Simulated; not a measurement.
# Charge states of H_i in SiO₂

An H interstitial, placed behind an O atom, on its antibonding side (H_i) in SiO₂ (P4₂/mnm), in a supercell of 96 atoms, by PBEsol, at geometries from r²SCAN. Formation energies are given with chemical potentials of the pure elements. Each straight piece belongs to one charge state, whose charge is the slope; dots mark the transition levels.

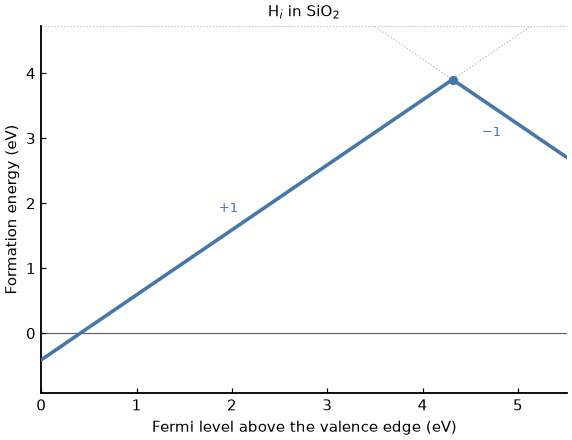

**Which charge state is the lowest with the Fermi level 2.2 eV above the valence edge, and what does the defect cost there?** +1, at 1.79 eV.

**Where is the level ε(+1/−1)?** 4.31 eV above the valence edge, which is 1.20 eV below the conduction edge.

Where a line runs below zero the crystal would take up the defect until the Fermi level has moved. Charge states from +1 to −1 were run. Only this site was run; in some charge states another one may be lower. The corrections for finite cell size reach 0.22 eV. PBEsol gives a gap of 5.52 eV, probably less than the measured one, and it can misplace deep levels by an eV or more. The chemical potential of H is that of the pure element; where a compound with the host's elements holds it more firmly, the true limit is lower, which raises all these energies alike and leaves the levels alone.

Values given without a source come from calculations.

Wall times in the study that this comes from, which may hold more runs than are used here, all on 8 threads of Arm Neoverse V2, shared host:

| run | level | formula | atoms | charge | k-mesh | cutoff | wall time |
| --- | --- | --- | --- | --- | --- | --- | --- |
| DFPT phonons | PBEsol | SiO2 | 6 | 0 | 6×6×9 | 420 eV | 26 s |
| SCF | PBEsol | Si32HO64 | 97 | -1 | 1×1×1 | 420 eV | 17 s |
| SCF and fields at the nuclei | PBEsol, spin-polarised | Si32HO64 | 97 | 0 | 1×1×1 | 420 eV | 37 s |
| SCF | PBEsol | Si32HO64 | 97 | +1 | 1×1×1 | 420 eV | 16 s |
| SCF | PBEsol | SiO2 | 12 | 0 | 2×2×2 | 420 eV | 0.7 s |
| SCF and bands | PBEsol | SiO2 | 6 | 0 | 7×7×10 | 420 eV | 1.4 s |
| place-levels (post-processing) | PBEsol | Si32HO64 | 97 | 0 | – | – | 0.2 s |

Each time is that of one step. Some steps read the files of earlier runs, which need not all be listed here.
